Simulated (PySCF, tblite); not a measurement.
**C₅H₁₃F₂GeN: geometry, infrared bands and NMR shifts**

Wanted: the infrared bands and NMR shifts of C₅H₁₃F₂GeN (`C[C@@H](F)[C@@H](F)[GeH2][N](C)C`), by calculation.

The runs use tblite 0.8.0 and PySCF 2.14.0, with density-fitted response routines of our own; the level of theory stands in each step. All values are computed, except where a source is named. Atoms count from 0, in the outputs and in this text.

## Step 1: The starting structure

22 atoms, charge 0, multiplicity 1; geometry from: force field or distance geometry start.

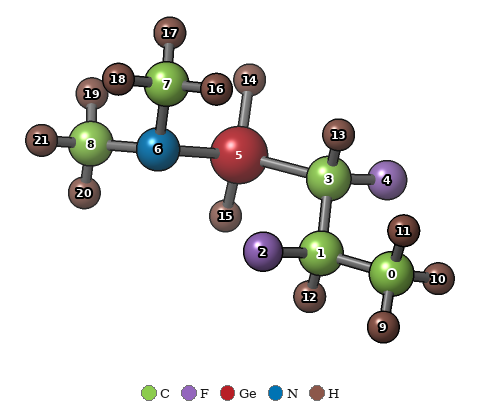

The starting geometry (carbon green, fluorine purple, germanium red, nitrogen blue, hydrogen brown), atoms numbered.

## Step 2: Geometry optimisation with GFN2-xTB

What the job is given:

```
{"job": {"kind": "relax", "xc": "GFN2-xTB", "basis": "xTB"}, "charge": 0, "multiplicity": 1}
C      3.355200    -0.266800     0.467600
C      1.951100    -0.456000    -0.141800
F      1.240800    -1.311000     0.693200
C      1.218000     0.882700    -0.290000
F      1.942000     1.729600    -1.084600
Ge    -0.545200     0.607500    -1.089200
N     -1.593000    -0.504400    -0.006600
C     -1.929000     0.215900     1.233500
C     -2.808800    -0.860300    -0.736000
H      3.840500    -1.250700     0.589600
H      3.969200     0.366200    -0.198700
H      3.268600     0.214100     1.468800
H      2.056300    -0.937100    -1.120100
H      1.089800     1.349200     0.711000
H     -1.244900     1.988200    -1.258000
H     -0.360200    -0.046400    -2.466800
H     -1.010100     0.453700     1.800100
H     -2.484700     1.149500     1.011200
H     -2.565400    -0.426800     1.889100
H     -3.393200     0.051900    -1.003500
H     -2.555000    -1.405300    -1.659100
H     -3.452200    -1.524400    -0.119400
```

The run is started by

```bash
$ OMP_NUM_THREADS=1 python probes_run.py task.json out
```

This one command runs all jobs of the session in turn.

Log:

```text
step      E/eV     max force
  0    -860.72624    1.253
  1    -860.82691    0.567
  2    -860.87833    0.301
  3    -860.89043    0.293
  4    -860.90926    0.283
  5    -860.92167    0.306
  6    -860.93827    0.388
  7    -860.95100    0.300
  8    -860.96141    0.235
  9    -860.96874    0.218
 10    -860.97559    0.196
 11    -860.98366    0.209
 12    -860.99403    0.300
 13    -861.00430    0.290
 14    -861.01153    0.170
 15    -861.01601    0.146
 16    -861.01930    0.139
 17    -861.02280    0.130
 18    -861.02639    0.145
 19    -861.02933    0.125
 20    -861.03164    0.091
 21    -861.03366    0.104
 22    -861.03545    0.110
 23    -861.03697    0.091
 24    -861.03834    0.078
 25    -861.03980    0.097
 26    -861.04142    0.092
 27    -861.04306    0.104
 28    -861.04449    0.085
 29    -861.04564    0.075
 30    -861.04664    0.075
 31    -861.04772    0.085
 32    -861.04912    0.104
 33    -861.05110    0.154
 34    -861.05361    0.198
 35    -861.05621    0.171
 36    -861.05847    0.118
 37    -861.06016    0.116
 38    -861.06126    0.075
 39    -861.06195    0.065
 40    -861.06242    0.063
 41    -861.06290    0.086
 42    -861.06345    0.073
 43    -861.06398    0.075
 44    -861.06446    0.045
 45    -861.06492    0.069
 46    -861.06536    0.081
 47    -861.06600    0.078
 48    -861.06652    0.063
 49    -861.06693    0.041
 50    -861.06730    0.069
 51    -861.06777    0.084
 52    -861.06826    0.068
 53    -861.06865    0.040
 54    -861.06894    0.042
 55    -861.06925    0.054
 56    -861.06962    0.073
 57    -861.06997    0.062
 58    -861.07020    0.029
 59    -861.07036    0.026
 60    -861.07056    0.044
 61    -861.07084    0.060
 62    -861.07113    0.052
 63    -861.07140    0.035
 64    -861.07166    0.038
 65    -861.07196    0.050
 66    -861.07229    0.062
 67    -861.07263    0.048
 68    -861.07297    0.049
 69    -861.07341    0.054
 70    -861.07404    0.086
 71    -861.07478    0.100
 72    -861.07542    0.071
 73    -861.07590    0.045
 74    -861.07641    0.052
 75    -861.07713    0.090
 76    -861.07800    0.109
 77    -861.07864    0.078
 78    -861.07903    0.083
 79    -861.07944    0.048
 80    -861.07981    0.030
 81    -861.08004    0.032
 82    -861.08025    0.031
 83    -861.08038    0.028
 84    -861.08053    0.025
 85    -861.08072    0.034
 86    -861.08097    0.044
 87    -861.08123    0.052
 88    -861.08152    0.054
 89    -861.08191    0.049
 90    -861.08243    0.050
 91    -861.08292    0.047
 92    -861.08325    0.054
 93    -861.08356    0.042
 94    -861.08389    0.047
 95    -861.08478    0.060
 96    -861.08576    0.071
 97    -861.08707    0.071
 98    -861.08822    0.081
 99    -861.08946    0.088
100    -861.08991    0.122
101    -861.09096    0.166
102    -861.09292    0.045
103    -861.09384    0.036
104    -861.09493    0.083
105    -861.09522    0.041
106    -861.09567    0.031
107    -861.09645    0.033
108    -861.09696    0.047
109    -861.09737    0.050
110    -861.09803    0.058
111    -861.09871    0.087
112    -861.09933    0.086
113    -861.10008    0.094
114    -861.10061    0.059
115    -861.10131    0.064
116    -861.10216    0.100
117    -861.10274    0.042
118    -861.10340    0.040
119    -861.10392    0.046
120    -861.10409    0.031
121    -861.10429    0.030
122    -861.10465    0.029
123    -861.10483    0.029
124    -861.10503    0.028
125    -861.10520    0.030
126    -861.10539    0.031
127    -861.10556    0.022
128    -861.10568    0.021
129    -861.10578    0.019
130    -861.10586    0.021
131    -861.10597    0.023
132    -861.10611    0.022
133    -861.10626    0.027
134    -861.10638    0.027
135    -861.10651    0.020
136    -861.10663    0.019
137    -861.10675    0.023
138    -861.10684    0.018
139    -861.10693    0.017
140    -861.10702    0.018
141    -861.10711    0.021
142    -861.10721    0.021
143    -861.10739    0.027
144    -861.10758    0.027
145    -861.10785    0.027
146    -861.10816    0.031
147    -861.10850    0.036
148    -861.10885    0.040
149    -861.10917    0.034
150    -861.10920    0.091
151    -861.10960    0.027
152    -861.10976    0.022
153    -861.10994    0.026
154    -861.11005    0.026
155    -861.11023    0.022
156    -861.11039    0.021
157    -861.11055    0.025
158    -861.11071    0.029
159    -861.11092    0.042
160    -861.11115    0.046
161    -861.11136    0.042
162    -861.11155    0.033
163    -861.11177    0.042
164    -861.11209    0.035
165    -861.11279    0.053
166    -861.11325    0.058
167    -861.11381    0.069
168    -861.11447    0.071
169    -861.11550    0.069
170    -861.11610    0.140
171    -861.11633    0.091
172    -861.11783    0.107
173    -861.11836    0.070
174    -861.11925    0.060
175    -861.12044    0.083
176    -861.12140    0.065
177    -861.12323    0.067
178    -861.12457    0.063
179    -861.12649    0.090
180    -861.12777    0.100
181    -861.12896    0.088
182    -861.13004    0.096
183    -861.13098    0.055
184    -861.13182    0.053
185    -861.13278    0.050
186    -861.13334    0.064
187    -861.13361    0.037
188    -861.13388    0.039
189    -861.13426    0.041
190    -861.13475    0.044
191    -861.13512    0.046
192    -861.13559    0.055
193    -861.13611    0.051
194    -861.13657    0.064
195    -861.13705    0.054
196    -861.13749    0.053
197    -861.13809    0.053
198    -861.13848    0.049
199    -861.13908    0.054
200    -861.13951    0.047
201    -861.13990    0.061
202    -861.14030    0.048
203    -861.14078    0.053
204    -861.14112    0.046
205    -861.14151    0.038
206    -861.14179    0.035
207    -861.14207    0.036
208    -861.14216    0.072
209    -861.14256    0.037
210    -861.14273    0.024
211    -861.14296    0.033
212    -861.14315    0.035
213    -861.14356    0.045
214    -861.14412    0.055
215    -861.14494    0.069
216    -861.14572    0.079
217    -861.14643    0.067
218    -861.14698    0.066
219    -861.14744    0.067
220    -861.14775    0.040
221    -861.14796    0.030
222    -861.14830    0.035
223    -861.14856    0.031
224    -861.14886    0.030
225    -861.14913    0.037
226    -861.14950    0.044
227    -861.14994    0.060
228    -861.15041    0.048
229    -861.15089    0.035
230    -861.15138    0.042
231    -861.15180    0.040
232    -861.15215    0.039
233    -861.15242    0.040
234    -861.15265    0.037
235    -861.15286    0.031
236    -861.15307    0.025
237    -861.15336    0.031
238    -861.15373    0.044
239    -861.15413    0.042
240    -861.15456    0.038
241    -861.15503    0.038
242    -861.15551    0.041
243    -861.15594    0.039
244    -861.15631    0.041
245    -861.15665    0.055
246    -861.15705    0.058
247    -861.15749    0.061
248    -861.15788    0.065
249    -861.15826    0.046
250    -861.15868    0.043
251    -861.15928    0.050
252    -861.15989    0.076
253    -861.16047    0.073
254    -861.16086    0.042
255    -861.16114    0.030
256    -861.16134    0.043
257    -861.16150    0.062
258    -861.16171    0.043
259    -861.16189    0.023
260    -861.16199    0.019
261    -861.16209    0.020
262    -861.16216    0.022
263    -861.16227    0.023
264    -861.16241    0.030
265    -861.16259    0.031
266    -861.16283    0.034
267    -861.16311    0.036
268    -861.16344    0.057
269    -861.16378    0.054
270    -861.16418    0.034
271    -861.16440    0.023
272    -861.16458    0.025
273    -861.16469    0.027
274    -861.16478    0.022
275    -861.16487    0.022
276    -861.16495    0.020
277    -861.16502    0.017
278    -861.16508    0.014
279    -861.16514    0.016
280    -861.16518    0.017
281    -861.16523    0.016
282    -861.16528    0.013
283    -861.16532    0.014
284    -861.16535    0.012
285    -861.16538    0.009
```

It took 2.6 s on 1 thread of Arm Neoverse V1, shared host; peak memory 0.18 GiB.

The steps of the relaxation: (not every step is listed)

```
step  energy from step 0 (eV)  largest force (eV/Å)
   0                   0.0000                1.2530
   1                  -0.1007                0.5671
   2                  -0.1521                0.3008
   3                  -0.1642                0.2932
   4                  -0.1830                0.2833
   5                  -0.1954                0.3064
   6                  -0.2120                0.3881
   7                  -0.2248                0.3004
   8                  -0.2352                0.2352
  35                  -0.3300                0.1709
  62                  -0.3449                0.0524
  89                  -0.3557                0.0495
 116                  -0.3759                0.1000
 143                  -0.3812                0.0266
 170                  -0.3899                0.1402
 197                  -0.4119                0.0529
 224                  -0.4226                0.0300
 251                  -0.4330                0.0502
 278                  -0.4388                0.0142
 280                  -0.4389                0.0169
 281                  -0.4390                0.0164
 282                  -0.4390                0.0133
 283                  -0.4391                0.0142
 284                  -0.4391                0.0122
 285                  -0.4391                0.0094
```

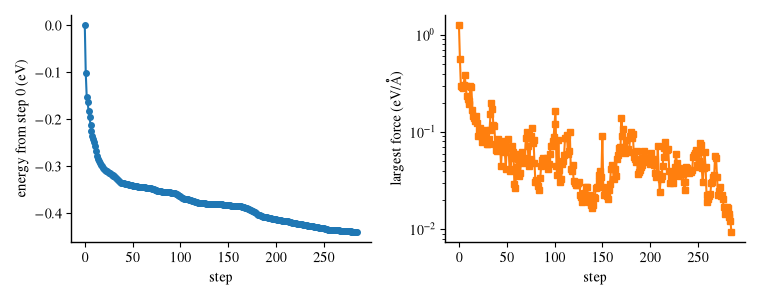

Energy and largest force along the relaxation.

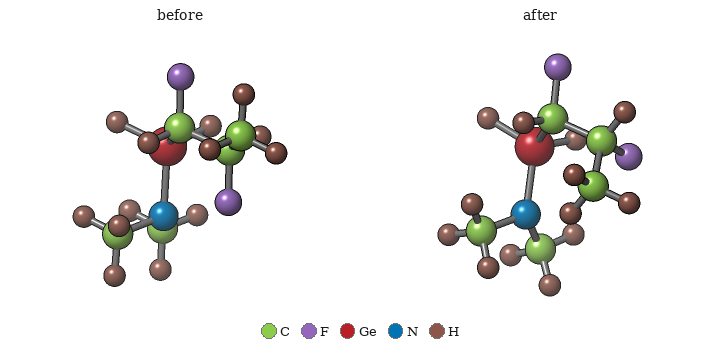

Before and after, at one scale.

Distances of close pairs at the start and the end, largest changes first:

```
   bond  before (Å)  after (Å)  change (Å)
 C3–Ge5       1.955      2.008      +0.052
Ge5–H15       1.536      1.493      -0.043
Ge5–H14       1.557      1.521      -0.037
 Ge5–N6       1.872      1.837      -0.036
 C0–H11       1.114      1.088      -0.026
  C0–C1       1.542      1.516      -0.026
  N6–C7       1.473      1.447      -0.025
  C3–F4       1.369      1.392      +0.023
```

The final coordinates are the input of the step that follows.

## Step 3: Harmonic vibrations with GFN2-xTB

What the job is given:

```
{"job": {"kind": "ir", "xc": "GFN2-xTB", "basis": "xTB"}, "charge": 0, "multiplicity": 1}
C      2.115757    -0.704672     0.832067
C      2.122703    -0.226948    -0.606711
F      1.461464    -1.182418    -1.380352
C      1.386740     1.087611    -0.781116
F      1.960460     1.820401    -1.815922
Ge    -0.523858     0.776512    -1.313527
N     -1.301812    -0.144599     0.071916
C     -1.572946     0.574158     1.298717
C     -2.306018    -1.150428    -0.200829
H      2.563233    -1.693444     0.894463
H      2.679353    -0.018969     1.458127
H      1.087151    -0.760306     1.181162
H      3.137140    -0.164769    -1.019763
H      1.515601     1.707929     0.109934
H     -1.106940     2.156150    -1.575356
H     -0.629771    -0.066042    -2.541932
H     -0.783202     1.305517     1.476312
H     -2.535041     1.102057     1.273086
H     -1.597209    -0.125429     2.139482
H     -3.317197    -0.730535    -0.269002
H     -2.066307    -1.646093    -1.139176
H     -2.299712    -1.896297     0.598645
```

Log:

```text
mode    cm-1     km/mol
  1      33.2      0.47
  2      47.8      1.00
  3      66.5      3.94
  4      81.8      0.83
  5     145.8      0.73
  6     190.3     14.22
  7     213.9      8.68
  8     220.0      3.52
  9     224.7      0.81
 10     242.1      1.27
 11     250.8      1.01
 12     284.3     14.54
 13     327.2     10.27
 14     354.4      1.16
 15     435.6     56.06
 16     487.7     19.50
 17     508.7     26.36
 18     521.7     31.29
 19     576.5     11.48
 20     655.1    229.28
 21     682.1     66.52
 22     805.1    158.22
 23     866.7     36.99
 24     931.9     20.11
 25     974.8     75.05
 26    1004.9     49.64
 27    1028.0     50.03
 28    1052.0      2.07
 29    1090.9      1.51
 30    1114.0      7.79
 31    1126.4     20.24
 32    1130.7      4.82
 33    1152.6     13.23
 34    1192.9     43.02
 35    1238.8     20.44
 36    1259.7      6.22
 37    1280.0     13.06
 38    1302.5      8.56
 39    1392.9     13.99
 40    1415.4      0.16
 41    1423.2      2.00
 42    1467.7      2.23
 43    1474.0      2.19
 44    1479.4      6.07
 45    1484.7      4.73
 46    1502.9      9.21
 47    1510.8      1.09
 48    1846.4    380.96
 49    2055.4    321.48
 50    2876.8     68.67
 51    2885.4     83.98
 52    2918.3     31.13
 53    2930.4     35.40
 54    2943.8     39.10
 55    2951.0     86.15
 56    2980.9     47.11
 57    3016.4     26.98
 58    3044.2      6.92
 59    3048.2     13.72
 60    3053.1     19.87
```

It took 1 s on 1 thread of Arm Neoverse V1, shared host; peak memory 0.18 GiB.

Which atoms move in the most intense modes:

```
cm⁻¹  km/mol                                atoms
 655   229.3                   H14 61 %, H15 11 %
 805   158.2                   H15 56 %, H14 41 %
 975    75.0  N6 24 %, C7 23 %, C8 22 %, H16 15 %
1846   381.0                             H14 96 %
2055   321.5                             H15 96 %
2877    68.7                             H17 88 %
2885    84.0                             H19 88 %
2951    86.2                             H21 83 %
```

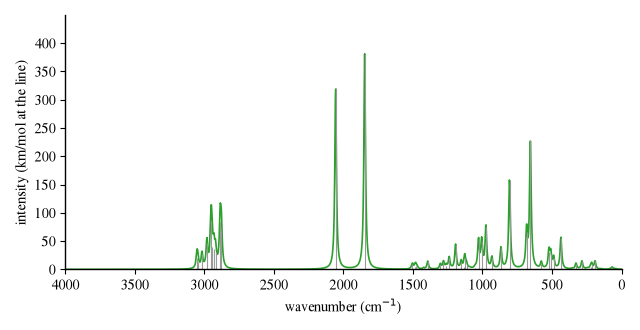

The infrared spectrum from these modes, unscaled. Lines are broadened to a width of 14 cm⁻¹ (Lorentzian).

[end of part 1 of 2]
